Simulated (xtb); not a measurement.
GeHSCl$_{2}$F: geometry relaxation (part 1 of 4)

- system: GeHSCl$_{2}$F, SMILES [F][Ge]([SH])([Cl])[Cl]
- method: GFN2-xTB (xtb 6.7.1)

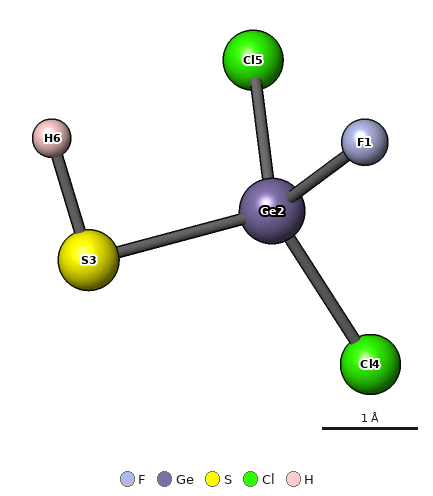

**Figure 1.** The structure as given in the input (ball-and-stick view, seen at a tilt; atoms are numbered from 1 in the order of the input). Sticks mark near contacts. Bond lengths as drawn: Cl–Ge 2.03 to 2.21 Å, F–Ge 1.75 Å, Ge–S 2.17 Å and H–S 1.37 Å.

Input file (coord):
```
$coord
      1.949743826344     -2.661150123221     -1.169721573882  f
     -0.399336924656     -0.400603041159     -0.633379505191  ge
     -0.462850619705      0.466063154116      3.378206701210  s
     -3.690124895340     -1.925649818255     -1.903596714381  cl
      0.823504850589      2.903696471316     -2.859665852612  cl
      1.935608674932      1.455712725583      3.509032440818  h
$end
```

Run as:
```bash
xtb coord -o extreme --gfn2 --parallel 1 > xtb.out
```

The program's output:
```
* xtb version 6.7.1
   ID    Z sym.   atoms
    1    9 f      1
    2   32 ge     2
    3   16 s      3
    4   17 cl     4, 5
    5    1 h      6

           -------------------------------------------------
          |                Calculation Setup                |
           -------------------------------------------------

          program call               : xtb coord -o extreme --gfn2 --parallel 1
          coordinate file            : coord
          omp threads                :                     1

           -------------------------------------------------
          |                 G F N 2 - x T B                 |
           -------------------------------------------------

      * Hamiltonian:
        H0-scaling (s, p, d)           1.850000    2.230000    2.230000
        zeta-weighting                 0.500000
      * Dispersion:
        s8                             2.700000
        a1                             0.520000
        a2                             5.000000
        s9                             5.000000
      * Repulsion:
        kExp                           1.500000    1.000000
        rExp                           1.000000
      * Coulomb:
        alpha                          2.000000
        third order                    shell-resolved
        anisotropic                    true
        a3                             3.000000
        a5                             4.000000
        cn-shift                       1.200000
        cn-exp                         4.000000
        max-rad                        5.000000

          ...................................................
          :                      SETUP                      :
          :.................................................:
          :  # basis functions                  45          :
          :  # atomic orbitals                  41          :
          :  # shells                           15          :
          :  # electrons                        32          :
          :  max. iterations                   250          :
          :  Hamiltonian                  GFN2-xTB          :
          :  restarted?                      false          :
          :  GBSA solvation                  false          :
          :  PC potential                    false          :
          :  electronic temp.          300.0000000     K    :
          :  accuracy                    1.0000000          :
          :  -> integral cutoff          0.2500000E+02      :
          :  -> integral neglect         0.1000000E-07      :
          :  -> SCF convergence          0.1000000E-05 Eh   :
          :  -> wf. convergence          0.1000000E-03 e    :
          :  Broyden damping             0.4000000          :
          :  net charge                          0          :
          :  unpaired electrons                  0          :
          ...................................................

 iter      E             dE          RMSdq      gap      omega  full diag
   1    -19.1407485 -0.191407E+02  0.104E+01    4.00       0.0  T
   2    -18.6528933  0.487855E+00  0.131E+01    5.51       1.0  T
   3    -19.7005063 -0.104761E+01  0.415E+00    4.24       1.0  T
   4    -19.7013571 -0.850789E-03  0.104E+00    3.99       1.0  T
   5    -19.7054846 -0.412744E-02  0.374E-01    4.03       1.0  T
   6    -19.7058159 -0.331376E-03  0.161E-01    4.02       1.0  T
   7    -19.7058317 -0.157262E-04  0.919E-02    4.03       1.0  T
   8    -19.7058352 -0.353866E-05  0.640E-02    4.03       1.0  T
   9    -19.7058454 -0.101522E-04  0.186E-02    4.03       2.2  T
  10    -19.7058458 -0.392296E-06  0.907E-03    4.03       4.5  T
  11    -19.7058458 -0.312405E-07  0.644E-03    4.03       6.3  T
  12    -19.7058459 -0.130265E-06  0.485E-03    4.03       8.4  T
  13    -19.7058460 -0.722135E-07  0.112E-03    4.03      36.5  T
  14    -19.7058460 -0.155161E-08  0.723E-04    4.03      56.5  T
  15    -19.7058460 -0.173030E-08  0.435E-04    4.03      93.9  T

   *** convergence criteria satisfied after 15 iterations ***

         #    Occupation            Energy/Eh            Energy/eV
      -------------------------------------------------------------
         1        2.0000           -1.0868098             -29.5736
       ...           ...                  ...                  ...
        10        2.0000           -0.4924313             -13.3997
        11        2.0000           -0.4900995             -13.3363
        12        2.0000           -0.4768386             -12.9754
        13        2.0000           -0.4653992             -12.6642
        14        2.0000           -0.4588994             -12.4873
        15        2.0000           -0.4569052             -12.4330
        16        2.0000           -0.4266050             -11.6085 (HOMO)
        17                         -0.2784426              -7.5768 (LUMO)
        18                         -0.2002538              -5.4492
        19                         -0.1392661              -3.7896
        20                         -0.1287555              -3.5036
        21                         -0.1098917              -2.9903
       ...                                ...                  ...
        41                          1.2288426              33.4385
      -------------------------------------------------------------
                  HL-Gap            0.1481625 Eh            4.0317 eV
             Fermi-level           -0.3525238 Eh           -9.5927 eV

 SCC (total)                   0 d,  0 h,  0 min,  0.095 sec
 SCC setup                      ...        0 min,  0.000 sec (  0.141%)
 Dispersion                     ...        0 min,  0.000 sec (  0.044%)
 classical contributions        ...        0 min,  0.000 sec (  0.020%)
 integral evaluation            ...        0 min,  0.017 sec ( 17.334%)
 iterations                     ...        0 min,  0.059 sec ( 62.423%)
 molecular gradient             ...        0 min,  0.015 sec ( 16.022%)
 printout                       ...        0 min,  0.004 sec (  3.980%)

         :::::::::::::::::::::::::::::::::::::::::::::::::::::
         ::                     SUMMARY                     ::
         :::::::::::::::::::::::::::::::::::::::::::::::::::::
         :: total energy             -19.683412764903 Eh    ::
         :: gradient norm              0.047055219104 Eh/a0 ::
         :: HOMO-LUMO gap              4.031705755084 eV    ::
         ::.................................................::
         :: SCC energy               -19.705841660792 Eh    ::
         :: -> isotropic ES            0.005972547560 Eh    ::
         :: -> anisotropic ES         -0.000760476175 Eh    ::
         :: -> anisotropic XC          0.001345858839 Eh    ::
         :: -> dispersion             -0.006135568005 Eh    ::
         :: repulsion energy           0.022428895889 Eh    ::
         :: add. restraining           0.000000000000 Eh    ::
         :: total charge               0.000000000000 e     ::
         :::::::::::::::::::::::::::::::::::::::::::::::::::::

      -----------------------------------------------------------
     |                   =====================                   |
     |                        A N C O P T                        |
     |                   =====================                   |
     |               Approximate Normal Coordinate               |
     |                Rational Function Optimizer                |
      -----------------------------------------------------------
      -----------------------------------------------------------
     |                   =====================                   |
     |                        A N C O P T                        |
     |                   =====================                   |
     |               Approximate Normal Coordinate               |
     |                Rational Function Optimizer                |
      -----------------------------------------------------------

          ...................................................
          :                      SETUP                      :
          :.................................................:
          :   optimization level           extreme          :
          :   max. optcycles                   200          :
          :   ANC micro-cycles                  20          :
          :   degrees of freedom                12          :
          :.................................................:
          :   RF solver                   davidson          :
          :   write xtbopt.log                true          :
          :   linear?                        false          :
          :   energy convergence         0.5000000E-07 Eh   :
          :   grad. convergence          0.5000000E-04 Eh/α :
          :   maxmium RF displ.          1.0000000          :
          :   Hlow (freq-cutoff)         0.1000000E-01      :
          :   Hmax (freq-cutoff)         5.0000000          :
          :   S6 in model hess.         20.0000000          :
          ...................................................

generating ANC from exact Hessian ...
Using Lindh-Hessian (1995)
 Shifting diagonal of input Hessian by    9.6214565734402627E-003
 Lowest  eigenvalues of input Hessian
    0.000000    0.000000    0.000000    0.000000    0.000000    0.000000
    0.010000    0.011124    0.012263    0.013594    0.016426    0.020592
    0.027877    0.120536    0.217881    0.359901    0.708686    0.989732
 Highest eigenvalues
    0.027877    0.120536    0.217881    0.359901    0.708686    0.989732

........................................................................
.............................. CYCLE    1 ..............................
........................................................................

 iter      E             dE          RMSdq      gap      omega  full diag
   1    -19.7058460 -0.197058E+02  0.181E-04    4.03       0.0  T
   2    -19.7058460  0.171529E-09  0.251E-04    4.03     162.8  T
   3    -19.7058460 -0.340584E-09  0.102E-04    4.03     399.6  T
     SCC iter.                  ...        0 min,  0.010 sec
     gradient                   ...        0 min,  0.013 sec
 * total energy  :   -19.6834128 Eh     change       -0.4500613E-09 Eh
   gradient norm :     0.0470535 Eh/α   predicted     0.0000000E+00 (-100.00%)
   displ. norm   :     0.2341746 α      lambda       -0.7623605E-02
   maximum displ.:     0.1404941 α      in ANC's #9, #4, #6, ...

........................................................................
.............................. CYCLE    2 ..............................
........................................................................

 iter      E             dE          RMSdq      gap      omega  full diag
   1    -19.7063327 -0.197063E+02  0.113E+00    3.71       0.0  T
   2    -19.7067767 -0.444022E-03  0.675E-01    3.69       1.0  T
   3    -19.7065248  0.251859E-03  0.543E-01    3.66       1.0  T
   4    -19.7064707  0.541124E-04  0.372E-01    3.69       1.0  T
   5    -19.7070519 -0.581144E-03  0.810E-02    3.67       1.0  T
   6    -19.7070714 -0.195838E-04  0.439E-02    3.66       1.0  T
   7    -19.7070749 -0.341315E-05  0.256E-02    3.67       1.6  T
   8    -19.7070770 -0.214346E-05  0.118E-02    3.66       3.5  T
   9    -19.7070773 -0.282243E-06  0.608E-03    3.66       6.7  T
  10    -19.7070773 -0.615424E-07  0.349E-03    3.66      11.7  T
  11    -19.7070774 -0.336312E-07  0.164E-03    3.66      24.8  T
  12    -19.7070774 -0.810250E-08  0.529E-04    3.66      77.2  T
  13    -19.7070774 -0.510322E-09  0.217E-04    3.66     188.6  T
     SCC iter.                  ...        0 min,  0.034 sec
     gradient                   ...        0 min,  0.020 sec
 * total energy  :   -19.6871541 Eh     change       -0.3741320E-02 Eh
   gradient norm :     0.0195072 Eh/α   predicted    -0.4020833E-02 (   7.47%)
   displ. norm   :     0.2211342 α      lambda       -0.1524122E-02
   maximum displ.:     0.1669683 α      in ANC's #4, #5, #7, ...

........................................................................
.............................. CYCLE    3 ..............................
........................................................................

 iter      E             dE          RMSdq      gap      omega  full diag
   1    -19.7085448 -0.197085E+02  0.758E-01    3.70       0.0  T
   2    -19.7085773 -0.325393E-04  0.436E-01    3.67       1.0  T
   3    -19.7083545  0.222795E-03  0.232E-01    3.69       1.0  T
   4    -19.7084798 -0.125309E-03  0.153E-01    3.66       1.0  T
   5    -19.7086143 -0.134462E-03  0.389E-02    3.67       1.1  T
   6    -19.7086139  0.425260E-06  0.362E-02    3.67       1.1  T
   7    -19.7086182 -0.434083E-05  0.169E-02    3.68       2.4  T
   8    -19.7086193 -0.107900E-05  0.664E-03    3.68       6.1  T
   9    -19.7086193 -0.620487E-07  0.298E-03    3.68      13.7  T
  10    -19.7086193 -0.124716E-07  0.182E-03    3.68      22.4  T
  11    -19.7086194 -0.846671E-08  0.771E-04    3.68      52.9  T
  12    -19.7086194 -0.891749E-09  0.227E-04    3.68     179.6  T
     SCC iter.                  ...        0 min,  0.012 sec
     gradient                   ...        0 min,  0.015 sec
 * total energy  :   -19.6872507 Eh     change       -0.9662116E-04 Eh
   gradient norm :     0.0104424 Eh/α   predicted    -0.7993259E-03 ( 727.28%)
   displ. norm   :     0.1364523 α      lambda       -0.9289492E-03
   maximum displ.:     0.1100193 α      in ANC's #4, #5, #7, ...

........................................................................
.............................. CYCLE    4 ..............................
........................................................................

 iter      E             dE          RMSdq      gap      omega  full diag
   1    -19.7090556 -0.197091E+02  0.589E-01    3.67       0.0  T
   2    -19.7090921 -0.364351E-04  0.305E-01    3.72       1.0  T
   3    -19.7090139  0.781535E-04  0.180E-01    3.71       1.0  T
   4    -19.7089290  0.848991E-04  0.189E-01    3.73       1.0  T
   5    -19.7091305 -0.201484E-03  0.226E-02    3.72       1.8  T
   6    -19.7091307 -0.147291E-06  0.179E-02    3.72       2.3  T
   7    -19.7091316 -0.957955E-06  0.101E-02    3.72       4.0  T
   8    -19.7091319 -0.260649E-06  0.414E-03    3.72       9.9  T
   9    -19.7091319 -0.428969E-07  0.241E-03    3.72      17.0  T
  10    -19.7091319 -0.130311E-07  0.136E-03    3.72      30.0  T
  11    -19.7091319 -0.369889E-08  0.692E-04    3.72      59.0  T
  12    -19.7091319 -0.633126E-09  0.159E-04    3.72     256.6  T
     SCC iter.                  ...        0 min,  0.010 sec
     gradient                   ...        0 min,  0.006 sec
 * total energy  :   -19.6877534 Eh     change       -0.5026568E-03 Eh
   gradient norm :     0.0061504 Eh/α   predicted    -0.4731221E-03 (  -5.88%)
   displ. norm   :     0.0685324 α      lambda       -0.1145270E-03
   maximum displ.:     0.0383112 α      in ANC's #3, #4, #2, ...

........................................................................
.............................. CYCLE    5 ..............................
........................................................................
```

Cost: the xtb run behind this (6 atoms in its input) took 1.2 s (wall time) on one thread of Intel Xeon at 2.5 GHz (Skylake/Cascade Lake). The host was shared with other jobs.
